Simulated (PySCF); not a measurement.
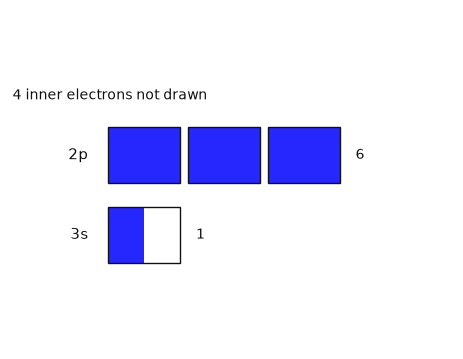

Figure 1. The outer shells of the nominal configuration: a box for each of the 2l + 1 orbitals, shaded by the share of the shell that is filled, with the electron count at the right.

Atomic calculation for Si³⁺

Si³⁺, configuration 1s2 2s2 2p6 3s1, multiplicity 2. Computed at this level: unrestricted PBE, aug-cc-pwCVQZ, non-relativistic, point nucleus (PySCF).

Input:
```python
from pyscf import gto, scf, dft, mp, cc
import basis_set_exchange as bse
mol = gto.M(atom="Si 0 0 0", charge=3, spin=1, symmetry="D2h",
            basis=gto.basis.parse(bse.get_basis("aug-cc-pwCVQZ", elements=["Si"], fmt="nwchem")))
mf = dft.UKS(mol, xc="PBE")
mf.irrep_nelec = {'Ag': (3, 2), 'B1u': (1, 1), 'B2u': (1, 1), 'B3u': (1, 1)}
mf.kernel()
```

The script is an equivalent of what the driver set up; the driver started from orbitals of its own, so the log can be shorter than this script's would be, and it computed the properties (radii, ⟨L²⟩, response) afterwards. It held the occupations shell by shell, which the script's counts by irreducible representation don't always enforce.

The program's output (extracts):
```
damping factor = 0
level_shift factor = 0
DIIS = <class 'pyscf.scf.diis.CDIIS'>
diis_start_cycle = 1
diis_space = 10
diis_damp = 0
SCF conv_tol = 1e-09
SCF conv_tol_grad = None
number electrons alpha = 6  beta = 5
XC functionals = PBE
    J. P. Perdew, K. Burke, and M. Ernzerhof.,  Phys. Rev. Lett. 77, 3865 (1996)
    J. P. Perdew, K. Burke, and M. Ernzerhof.,  Phys. Rev. Lett. 78, 1396 (1997)
    J. P. Perdew, K. Burke, and M. Ernzerhof.,  Phys. Rev. Lett. 77, 3865 (1996)
    J. P. Perdew, K. Burke, and M. Ernzerhof.,  Phys. Rev. Lett. 78, 1396 (1997)
cycle= 1 E= -287.102396146296  delta_E= -0.00728  |g|= 0.0187  |ddm|= 1.06
cycle= 2 E= -287.102425599339  delta_E= -2.95e-05  |g|= 0.011  |ddm|= 0.275
cycle= 3 E= -287.10243559371  delta_E= -9.99e-06  |g|= 0.00024  |ddm|= 0.0885
cycle= 4 E= -287.102435599667  delta_E= -5.96e-09  |g|= 1.81e-05  |ddm|= 0.00303
cycle= 5 E= -287.102435599699  delta_E= -3.21e-11  |g|= 5.44e-07  |ddm|= 0.000175
converged SCF energy = -287.102435599699  <S^2> = 0.75002604  2S+1 = 2.000026
```

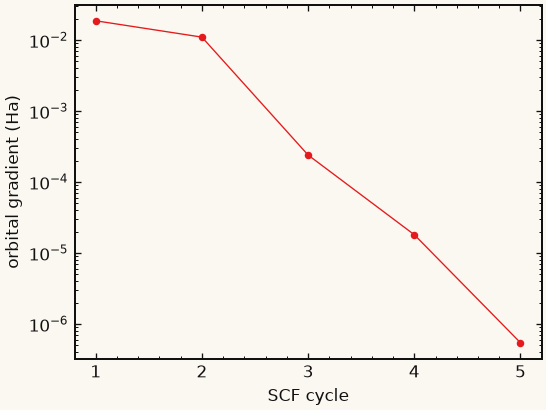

Figure 2. Convergence: orbital gradient against the SCF cycle. The residual falls at every step. It goes from 0.019 to 5.4×10⁻⁷ in 5 steps.

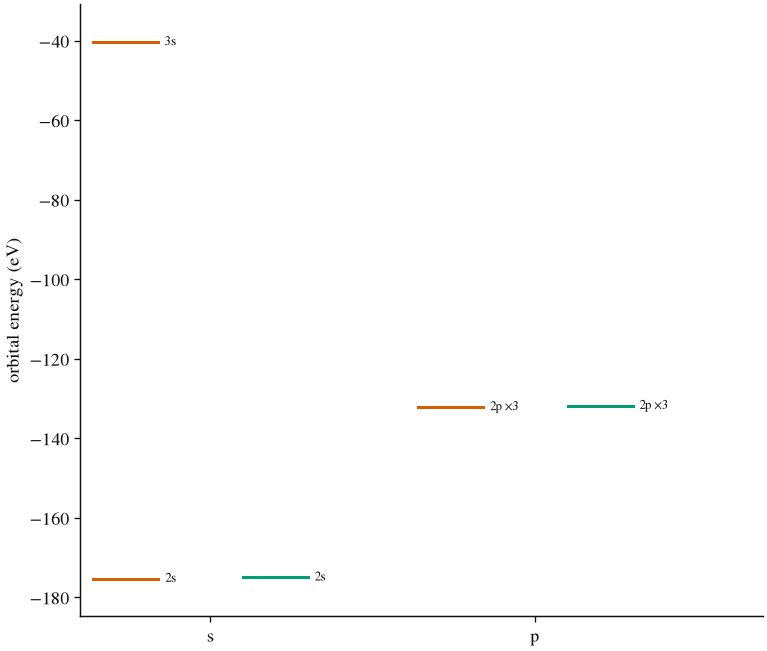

Figure 3. Orbital energies of the mean field, from the top down to −175.3 eV, by angular momentum, α spin at the left of each column and β at the right; ×n counts the orbitals under one label. The highest filled orbital is 3s α at −40.3 eV, the lowest empty one s β at −37.5 eV.

Key numbers:

- outcome: converged
- total energy: −287.102436 hartree
- kinetic energy: 286.727455 hartree
- ⟨S²⟩: 0.750
- SCF iterations: 5
- hardware: 1 CPU thread, shared host
- CPU time: 1.6 s (integrals apart)
